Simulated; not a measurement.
# States layer by layer in Li/Ru(0001)

The density of states of Li/Ru(0001), projected onto the atoms of each layer (PBE, 6 × 6 k-points in the plane). Symbols along the top name the layers, the dashed line is the Fermi level. The brightest or darkest 1 % of values share one colour.

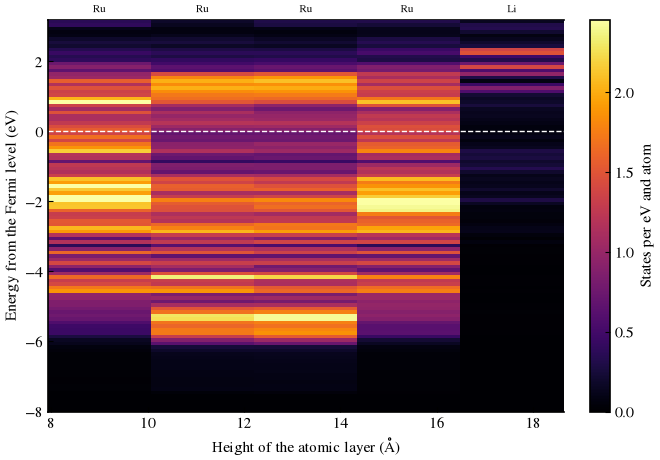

Within 1 eV of the Fermi level the Ru layer at 9.0 Å has the most states, 1.47 per eV and atom, and the Li layer at 17.6 Å (one atom a cell, where full layers have four) the fewest, 0.15. There is one Li atom to 25.3 Å² of surface. Li sits on the upper face alone, in fcc hollows; whether it would rather sit elsewhere isn't told here. The lower face is bare. Only some of the empty bands were computed, so the map stops below the last of them and may lack states near its top.

Cost of the run (relaxation of atoms and DOS, PBE, LiRu16, 17 atoms, k-mesh 6×6×1, cutoff 420 eV): 23 s of wall time on 4 threads of AMD EPYC 9R45 (Zen 5), shared host.
